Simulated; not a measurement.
**Run report: PdSeO, single-point calculation (part 1 of 2)**

PdSeO (slab, 3 atoms in the cell), computed with DFT, PBE0, plane waves, PAW, no spin polarisation.

The geometry comes from this level: r2SCAN. Figures and captions count atoms from 1; the log counts them from 0 in places.

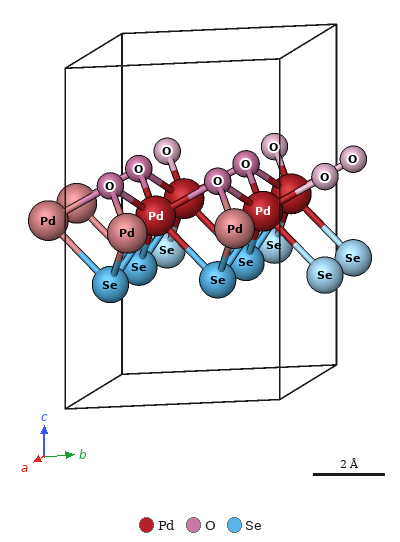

Fig. 1: The structure as given in the input (ball-and-stick view of the 2 × 2 repeat of the cell, with the vacuum cut short, seen slightly off an axis; neighbours outside the cell are drawn fainter). An atom can appear more than once, as a periodic image.

## Input
```yaml
crystal:
  lattice:
    - [3.1712542349, 0.0, 0.0]
    - [-1.5856271174, 2.7463867293, 0.0]
    - [0.0, 0.0, 29.7664869208]
  atoms:
    - { symbol: Pd, position: [0.3333333333, 0.6666666667, 0.3100878569] }
    - { symbol: O, position: [0.6666666667, 0.3333333333, 0.3463461745] }
    - { symbol: Se, position: [0.6666666667, 0.3333333333, 0.2506263171] }
  periodic: [true, true, false]
kpoints:
  mp_grid: { grid: [6, 6, 1] }
hamiltonian:
  xc: pbe0
scf:
  occupations: { method: fermi_dirac, width: 0.02 }
  n_extra_bands: 4
output:
  forces: true
  stress: true
  eigenvalues: true
  write_density: true
  write_potential: true
  elf: true
  volumetric_format: npy
```

Run on 4 threads of Arm Neoverse V2, 24 GiB of memory available, shared host.

Launch command:
```bash
dft run input.yaml --threads 4 --pin off --max-ram 5529MiB --backend cpu --events-out ev --progress --plain --runs-dir out
```

## Log
```
Warning: output.stress: scf.convergence.dr2_threshold = 1e-7 eV (the SCF's general default) is looser than the 3e-10 eV advised for a printed stress (1e-10 eV for each atom of the cell: 3). What an SCF threshold leaves in a stress goes as its square root, and in the free energy as the threshold itself, and one threshold admits the most on a small cell: of the crystals measured, under no hybrid functional and no lock of the moments, on runs that ended without the residual-converged pass, on stresses that held no estimate of that error, the worst erred by over 100 MPa in a component at 1e-7 eV an atom and by under 5 at 1e-10. Set scf.convergence.dr2_threshold to 3e-10 eV or tighter. The threshold is an SCF's pass mark: one that does not reach it within its budget of iterations ends unconverged, or closes short of it on a stop that the run arms, and scf.convergence.dr2_threshold's page says what that costs each kind of run
Warning: output.stress: scf.exx.energy_threshold = 1e-6 eV is looser than the 3e-8 eV advised for a stress under a hybrid functional (1e-8 eV for each atom of the cell: 3). Every SCF of the exchange loop can meet its threshold on dr2 while the loop round them stops early: no threshold on dr2 bounds what that leaves in the stress. Set scf.exx.energy_threshold to 3e-8 eV or tighter. The threshold is the loop's pass mark: a loop that does not reach it within its budget of cycles ends unconverged, and scf.exx.energy_threshold's page has the law
scf.n_extra_bands = 4 over 20 filled bands (N_el = 40.0): the run solves 24 bands
Engine: dft, aarch64-unknown-linux-gnu
Pseudopotentials: kind: paw
Pseudopotential: Pd, paw, valence charge 18, recommended cutoff 420 eV (normal), Pd.paw
Pseudopotential: O, paw, valence charge 6, recommended cutoff 420 eV (normal), O.paw
Pseudopotential: Se, paw, valence charge 16, recommended cutoff 420 eV (normal), Se.paw
Functional definition: PBE0
  parameter a = 0.25
  parameter kappa = 0.804
  parameter beta = 0.06672455060314922
  exchange = (1 - a)*pbe_x(kappa = kappa, mu = beta*pi^2/3) + a*exact_x
  correlation = pbe_c(beta = beta)
Crystal: 3 atoms, lattice volume = 259.251 Å³
Basis set: ecut = 420 eV, 5043 PW (Γ), exchange–correlation on 48×48×400 points (8 copies of the dense FFT grid, shifted against one another)
Bands: 24, of which v1, the nominal top of the filled ones, is band 20 counted from 1 (19 counted from 0)
Symmetry: 6 space group operations
Space group: P3m1 (ITA 156), of the structure as read, at distance tolerance 6.4e-5 Å
k-points: 7 of 36 (time reversal used)
Non-local potential: Pd, projectors of the file, l = 0: 2, l = 1: 2, l = 2: 2, l = 3: 1
Non-local potential: O, projectors of the file, l = 0: 2, l = 1: 2, l = 2: 1
Non-local potential: Se, projectors of the file, l = 0: 2, l = 1: 2, l = 2: 3, l = 3: 1
PAW form: soft (Blöchl's): semilocal exchange-correlation on the pseudo side does not see the compensation charge
PAW frozen core: Pd, regenerated for the run's functional, and the local potential with it (the file was generated under x = pbe(κ = 0.804, μ = 0.2195149727645171), c = pbe(β = 0.06672455060314922))
PAW frozen core: O, regenerated for the run's functional, and the local potential with it (the file was generated under x = pbe(κ = 0.804, μ = 0.2195149727645171), c = pbe(β = 0.06672455060314922))
PAW frozen core: Se, regenerated for the run's functional, and the local potential with it (the file was generated under x = pbe(κ = 0.804, μ = 0.2195149727645171), c = pbe(β = 0.06672455060314922))
PAW one-centre angular grid: Pd, 590 points (default); XC on 64 Gauss nodes
PAW one-centre angular grid: O, 110 points (default); XC on 64 Gauss nodes
PAW one-centre angular grid: Se, 590 points (default); XC on 64 Gauss nodes
Initial density: superposition of atomic densities (neutral atoms: chi_scale 0, normalization atom), corrected by the library's trained network
Initial wavefunctions: pseudopotential atomic-orbital guess
Functional: x = pbe(κ = 0.804, μ = 0.2195149727645171), c = pbe(β = 0.06672455060314922), warm-up for x = 0.75 pbe(κ = 0.804, μ = 0.2195149727645171) + 0.25 exact, c = pbe(β = 0.06672455060314922)
SCF iter   1: F=—  HF=-13006.019606 eV  |F-HF|=—  |Δ(HF+E_count)|=         —  Δρ=1.19e-2  dr2=7.88e-1  ethr=1.77e-3  ⟨swp⟩=16.3  Hψ=838  notcnv=0
preconditioner: auto → none  [insulator: Δε(μ)=0.102 eV  Ē_g=8.883 eV  σ=0.020 eV  W_gap=0.86  n_scr=18 (ndim 8)  ℏωp=10.8 eV  f_vac=0.794  D(μ)=2.44/eV (n_scr^D=12)]
SCF iter   2: F=—  HF=-13009.399395 eV  |F-HF|=—  |Δ(HF+E_count)|=    3.38e0  Δρ=6.14e-2  dr2=5.75e1  ethr=1.77e-3  ⟨swp⟩=5.1  Hψ=490  notcnv=0  defer=13  recentre
SCF iter   3: F=—  HF=-13005.992574 eV  |F-HF|=—  |Δ(HF+E_count)|=    3.41e0  Δρ=6.81e-3  dr2=1.54e-1  ethr=1.77e-3  ⟨swp⟩=5.0  Hψ=484  notcnv=0  defer=14
SCF iter   4: F=—  HF=-13005.984372 eV  |F-HF|=—  |Δ(HF+E_count)|=   8.20e-3  Δρ=3.90e-3  dr2=1.55e-2  ethr=3.86e-4  ⟨swp⟩=3.3  Hψ=352  notcnv=0  defer=9
SCF iter   5: F=—  HF=-13005.986296 eV  |F-HF|=—  |Δ(HF+E_count)|=   1.92e-3  Δρ=3.42e-3  dr2=1.11e-1  ethr=3.88e-5  ⟨swp⟩=4.3  Hψ=411  notcnv=0  defer=9  recentre
SCF iter   6: F=—  HF=-13005.982607 eV  |F-HF|=—  |Δ(HF+E_count)|=   3.69e-3  Δρ=1.52e-3  dr2=8.94e-3  ethr=3.88e-5  ⟨swp⟩=4.1  Hψ=379  notcnv=0  defer=9
SCF iter   7: F=—  HF=-13005.982740 eV  |F-HF|=—  |Δ(HF+E_count)|=   1.34e-4  Δρ=5.99e-4  dr2=2.88e-3  ethr=2.24e-5  ⟨swp⟩=3.0  Hψ=345  notcnv=0  defer=9
SCF iter   8: F=—  HF=-13005.982576 eV  |F-HF|=—  |Δ(HF+E_count)|=   1.65e-4  Δρ=2.61e-4  dr2=6.91e-4  ethr=7.20e-6  ⟨swp⟩=2.7  Hψ=336  notcnv=0  defer=9
SCF iter   9: F=—  HF=-13005.982527 eV  |F-HF|=—  |Δ(HF+E_count)|=   4.90e-5  Δρ=3.44e-4  dr2=1.19e-3  ethr=1.73e-6  ⟨swp⟩=3.7  Hψ=389  notcnv=0  defer=9
SCF iter  10: F=—  HF=-13005.982473 eV  |F-HF|=—  |Δ(HF+E_count)|=   5.35e-5  Δρ=1.50e-4  dr2=2.20e-4  ethr=1.73e-6  ⟨swp⟩=2.7  Hψ=328  notcnv=0  defer=6
iter 11 solved again at ethr=1.59e-8 eV; its pass at ethr=5.50e-7 eV (dr2=6.35e-6 eV) is discarded
SCF iter  11: F=—  HF=-13005.982462 eV  |F-HF|=—  |Δ(HF+E_count)|=   1.11e-5  Δρ=2.87e-5  dr2=5.30e-6  ethr=1.59e-8  ⟨swp⟩=3.9  Hψ=688  notcnv=0  defer=4
eigensolver tolerance schedule: the retry pair's looser diagonalisation over-reported the residual by 0.20 of it (diagonalisation noise at 0.21 of the residual, at the tolerance the schedule requests for it); recorded, not acted on — ethr = c·dr2/N_el stays at c = 1.0e-1
SCF iter  12: F=—  HF=-13005.982461 eV  |F-HF|=—  |Δ(HF+E_count)|=   4.98e-7  Δρ=5.44e-6  dr2=2.89e-7  ethr=1.32e-8  ⟨swp⟩=2.7  Hψ=323  notcnv=0  defer=3
SCF iter  13: F=—  HF=-13005.982461 eV  |F-HF|=—  |Δ(HF+E_count)|=   2.92e-8  Δρ=3.48e-6  dr2=1.24e-7  ethr=7.21e-10  ⟨swp⟩=3.1  Hψ=383  notcnv=0
SCF iter  14: F=—  HF=-13005.982461 eV  |F-HF|=—  |Δ(HF+E_count)|=   3.47e-9  Δρ=2.56e-6  dr2=3.49e-8  ethr=3.11e-10  ⟨swp⟩=2.0  Hψ=315  notcnv=0
SCF iter  15: F=—  HF=-13005.982461 eV  |F-HF|=—  |Δ(HF+E_count)|=   2.01e-9  Δρ=8.82e-7  dr2=1.55e-8  ethr=8.73e-11  ⟨swp⟩=2.6  Hψ=317  notcnv=0
SCF iter  16: F=—  HF=-13005.982461 eV  |F-HF|=—  |Δ(HF+E_count)|=  3.91e-10  Δρ=5.10e-7  dr2=2.87e-9  ethr=3.88e-11  ⟨swp⟩=2.1  Hψ=315  notcnv=0  defer=1
SCF iter  17: F=-13005.982461 eV  HF=-13005.982461 eV  |F-HF|=2.95e-10  |Δ(HF+E_count)|=  9.09e-12  Δρ=1.64e-7  dr2=1.26e-10  ethr=7.17e-12  ⟨swp⟩=2.1  Hψ=315  notcnv=0
SCF 1 converged in 17 iterations: F = -13005.982461 eV  dr2 = 1.26e-10
  greatest PAW one-centre occupation: 1.000 electrons in one spin orbital (limit 2), on the Se atom at site 2 (counted from 0), in its partial waves of l = 2
Initial density: handed on by an earlier stage of this run
Initial wavefunctions: those handed on with the density
Functional: x = 0.75 pbe(κ = 0.804, μ = 0.2195149727645171) + 0.25 exact, c = pbe(β = 0.06672455060314922)
Frozen-core exchange: fock
iter 1 solved again at ethr=1.22e-3 eV; its pass at ethr=1.00e-1 eV (dr2=4.86e-1 eV) is discarded
SCF iter   1: F=—  HF=-13007.979688 eV  |F-HF|=—  |Δ(HF+E_count)|=         —  Δρ=6.23e-3  dr2=5.22e-1  ethr=1.22e-3  ⟨swp⟩=6.9  Hψ=710  notcnv=0
preconditioner: auto → none  [insulator: Δε(μ)=0.322 eV  Ē_g=11.083 eV  σ=0.020 eV  W_gap=1.00  n_scr=18 (ndim 8)  ℏωp=10.8 eV  f_vac=0.792  D(μ)=0.01/eV (n_scr^D=0)]
SCF iter   2: F=—  HF=-13009.328119 eV  |F-HF|=—  |Δ(HF+E_count)|=    1.35e0  Δρ=3.99e-2  dr2=2.88e1  ethr=1.22e-3  ⟨swp⟩=5.9  Hψ=490  notcnv=0  defer=6  recentre
SCF iter   3: F=—  HF=-13007.951753 eV  |F-HF|=—  |Δ(HF+E_count)|=    1.38e0  Δρ=4.12e-3  dr2=2.83e0  ethr=1.22e-3  ⟨swp⟩=5.6  Hψ=491  notcnv=0  defer=7
SCF iter   4: F=—  HF=-13007.944270 eV  |F-HF|=—  |Δ(HF+E_count)|=   7.48e-3  Δρ=2.66e-3  dr2=2.76e0  ethr=2.02e-4  ⟨swp⟩=3.4  Hψ=351  notcnv=0  defer=4
SCF iter   5: F=—  HF=-13007.941723 eV  |F-HF|=—  |Δ(HF+E_count)|=   2.55e-3  Δρ=8.31e-4  dr2=2.75e0  ethr=2.85e-5  ⟨swp⟩=4.3  Hψ=417  notcnv=0  defer=7
SCF iter   6: F=—  HF=-13007.941202 eV  |F-HF|=—  |Δ(HF+E_count)|=   5.22e-4  Δρ=4.62e-4  dr2=1.71e-4  ethr=5.17e-6  ⟨swp⟩=3.6  Hψ=371  notcnv=0  defer=3
SCF iter   7: F=—  HF=-13007.941154 eV  |F-HF|=—  |Δ(HF+E_count)|=   4.73e-5  Δρ=1.57e-4  dr2=4.36e-5  ethr=4.27e-7  ⟨swp⟩=4.3  Hψ=466  notcnv=0  defer=2
SCF iter   8: F=—  HF=-13007.941133 eV  |F-HF|=—  |Δ(HF+E_count)|=   2.18e-5  Δρ=5.23e-5  dr2=4.23e-6  ethr=1.09e-7  ⟨swp⟩=3.1  Hψ=393  notcnv=0  defer=1
SCF iter   9: F=—  HF=-13007.941130 eV  |F-HF|=—  |Δ(HF+E_count)|=   2.50e-6  Δρ=1.75e-5  dr2=7.73e-7  ethr=1.06e-8  ⟨swp⟩=3.4  Hψ=389  notcnv=0  defer=2
SCF iter  10: F=-13007.941130 eV  HF=-13007.941130 eV  |F-HF|=2.42e-8  |Δ(HF+E_count)|=   1.85e-7  Δρ=2.07e-6  dr2=1.96e-8  ethr=1.93e-9  ⟨swp⟩=3.6  Hψ=385  notcnv=0  defer=3
SCF 2 converged in 10 iterations: F = -13007.941130 eV  dr2 = 1.96e-8
  Residual-converged pass: ⟨swp⟩=4.3  Hψ=489  notcnv=0  max |occ|·‖R‖ = 6.5e-6 eV (tolerance 6.7e-6 eV)  dr2=1.99e-8  dr2_onsite=2.62e-9  max |Δocc| = 2.2e-11
  greatest PAW one-centre occupation: 1.001 electrons in one spin orbital (limit 2), on the Pd atom at site 0 (counted from 0), in its partial waves of l = 0
hybrid outer 1: dexx = +3.327e-2 eV, tail = 4.01e-2 eV
Frozen-core exchange: fock
SCF iter   1: F=—  HF=-13007.990143 eV  |F-HF|=—  |Δ(HF+E_count)|=         —  Δρ=2.00e-3  dr2=1.09e-2  ethr=5.02e-4  ⟨swp⟩=2.6  Hψ=340  notcnv=0
preconditioner: auto → none  [insulator: Δε(μ)=0.432 eV  Ē_g=10.988 eV  σ=0.020 eV  W_gap=1.00  n_scr=18 (ndim 8)  ℏωp=10.8 eV  f_vac=0.793  D(μ)=0.00/eV (n_scr^D=0)]
SCF iter   2: F=—  HF=-13007.989231 eV  |F-HF|=—  |Δ(HF+E_count)|=   9.12e-4  Δρ=5.34e-4  dr2=6.76e-3  ethr=9.49e-6  ⟨swp⟩=3.4  Hψ=389  notcnv=0  defer=1
SCF iter   3: F=—  HF=-13007.989141 eV  |F-HF|=—  |Δ(HF+E_count)|=   8.96e-5  Δρ=1.36e-4  dr2=2.18e-5  ethr=1.63e-6  ⟨swp⟩=3.3  Hψ=328  notcnv=0  defer=1
SCF iter   4: F=—  HF=-13007.989138 eV  |F-HF|=—  |Δ(HF+E_count)|=   2.98e-6  Δρ=4.18e-5  dr2=5.24e-6  ethr=5.45e-8  ⟨swp⟩=3.9  Hψ=421  notcnv=0
SCF iter   5: F=—  HF=-13007.989138 eV  |F-HF|=—  |Δ(HF+E_count)|=   6.19e-7  Δρ=9.46e-6  dr2=8.31e-8  ethr=1.31e-8  ⟨swp⟩=2.3  Hψ=316  notcnv=0  defer=2
SCF iter   6: F=—  HF=-13007.989138 eV  |F-HF|=—  |Δ(HF+E_count)|=   2.80e-9  Δρ=2.29e-6  dr2=1.66e-8  ethr=2.08e-10  ⟨swp⟩=5.3  Hψ=567  notcnv=0  defer=5
SCF iter   7: F=—  HF=-13007.989138 eV  |F-HF|=—  |Δ(HF+E_count)|=   3.10e-9  Δρ=4.91e-7  dr2=8.73e-10  ethr=4.16e-11  ⟨swp⟩=3.6  Hψ=347  notcnv=0  defer=4
SCF iter   8: F=—  HF=-13007.989138 eV  |F-HF|=—  |Δ(HF+E_count)|=  7.28e-11  Δρ=2.48e-7  dr2=1.34e-9  ethr=2.18e-12  ⟨swp⟩=3.3  Hψ=378  notcnv=0  defer=2
SCF iter   9: F=—  HF=-13007.989138 eV  |F-HF|=—  |Δ(HF+E_count)|=  9.46e-11  Δρ=1.95e-7  dr2=4.68e-10  ethr=2.18e-12  ⟨swp⟩=2.9  Hψ=320  notcnv=0  defer=1
SCF iter  10: F=-13007.989138 eV  HF=-13007.989138 eV  |F-HF|=3.64e-11  |Δ(HF+E_count)|=  1.46e-11  Δρ=4.85e-8  dr2=3.73e-11  ethr=1.17e-12  ⟨swp⟩=2.1  Hψ=310  notcnv=0  defer=1
SCF 3 converged in 10 iterations: F = -13007.989138 eV  dr2 = 3.73e-11
  Residual-converged pass: ⟨swp⟩=3.4  Hψ=483  notcnv=0  max |occ|·‖R‖ = 2.6e-7 eV (tolerance 2.7e-7 eV)  dr2=3.52e-11  dr2_onsite=6.20e-13  max |Δocc| = 1.5e-13
hybrid outer 2: dexx = +8.543e-3 eV, tail = 1.26e-2 eV, Δε = 8.06e-2 eV (about 6.60e-2 eV left of the loop's levels), ΔF = 2.23e-1 eV/Å (tail 5.80e-1)
Frozen-core exchange: fock
SCF iter   1: F=—  HF=-13008.003246 eV  |F-HF|=—  |Δ(HF+E_count)|=         —  Δρ=1.08e-3  dr2=4.25e-3  ethr=1.57e-4  ⟨swp⟩=2.1  Hψ=337  notcnv=0
preconditioner: auto → none  [insulator: Δε(μ)=0.423 eV  Ē_g=10.999 eV  σ=0.020 eV  W_gap=1.00  n_scr=18 (ndim 8)  ℏωp=10.8 eV  f_vac=0.793  D(μ)=0.00/eV (n_scr^D=0)]
SCF iter   2: F=—  HF=-13008.004166 eV  |F-HF|=—  |Δ(HF+E_count)|=   9.20e-4  Δρ=1.06e-3  dr2=1.87e-2  ethr=3.66e-6  ⟨swp⟩=3.9  Hψ=432  notcnv=0  defer=2
SCF iter   3: F=—  HF=-13008.004079 eV  |F-HF|=—  |Δ(HF+E_count)|=   8.70e-5  Δρ=1.21e-3  dr2=2.24e-2  ethr=3.66e-6  ⟨swp⟩=5.1  Hψ=460  notcnv=0  defer=4
SCF iter   4: F=—  HF=-13008.003214 eV  |F-HF|=—  |Δ(HF+E_count)|=   8.65e-4  Δρ=6.49e-4  dr2=7.90e-3  ethr=3.66e-6  ⟨swp⟩=2.9  Hψ=320  notcnv=0  defer=2
SCF iter   5: F=—  HF=-13008.002909 eV  |F-HF|=—  |Δ(HF+E_count)|=   3.05e-4  Δρ=1.44e-4  dr2=2.60e-3  ethr=3.66e-6  ⟨swp⟩=3.3  Hψ=338  notcnv=0  defer=5
SCF iter   6: F=—  HF=-13008.002897 eV  |F-HF|=—  |Δ(HF+E_count)|=   1.15e-5  Δρ=2.73e-5  dr2=3.22e-6  ethr=5.55e-7  ⟨swp⟩=2.7  Hψ=326  notcnv=0  defer=2
SCF iter   7: F=—  HF=-13008.002898 eV  |F-HF|=—  |Δ(HF+E_count)|=   3.77e-7  Δρ=8.78e-6  dr2=1.83e-7  ethr=8.06e-9  ⟨swp⟩=4.4  Hψ=412  notcnv=0  defer=3
SCF iter   8: F=—  HF=-13008.002898 eV  |F-HF|=—  |Δ(HF+E_count)|=   6.89e-9  Δρ=2.60e-6  dr2=4.78e-8  ethr=4.58e-10  ⟨swp⟩=4.6  Hψ=494  notcnv=0  defer=3
SCF iter   9: F=—  HF=-13008.002898 eV  |F-HF|=—  |Δ(HF+E_count)|=   5.94e-9  Δρ=1.11e-6  dr2=6.41e-9  ethr=1.19e-10  ⟨swp⟩=2.4  Hψ=321  notcnv=0  defer=3
SCF iter  10: F=-13008.002898 eV  HF=-13008.002898 eV  |F-HF|=1.27e-11  |Δ(HF+E_count)|=  5.37e-10  Δρ=2.78e-7  dr2=1.15e-10  ethr=1.60e-11  ⟨swp⟩=4.1  Hψ=390  notcnv=0  defer=6
SCF 4 converged in 10 iterations: F = -13008.002898 eV  dr2 = 1.15e-10
  Residual-converged pass: ⟨swp⟩=5.0  Hψ=564  notcnv=0  max |occ|·‖R‖ = 2.6e-7 eV (tolerance 2.7e-7 eV)  dr2=1.15e-10  dr2_onsite=3.06e-11  max |Δocc| = 6.7e-13
hybrid outer 3: dexx = +3.344e-3 eV, tail = 5.45e-3 eV, Δε = 3.97e-2 eV (about 3.48e-2 eV left of the loop's levels), ΔF = 4.43e-2 eV/Å (tail 3.62e-1)
Frozen-core exchange: fock
```

Run time: the PBE0 single point behind this (3 atoms in its input) took 74 s on 4 threads of Arm Neoverse V2. The machine was shared, so the time is rough. The program was a development build.
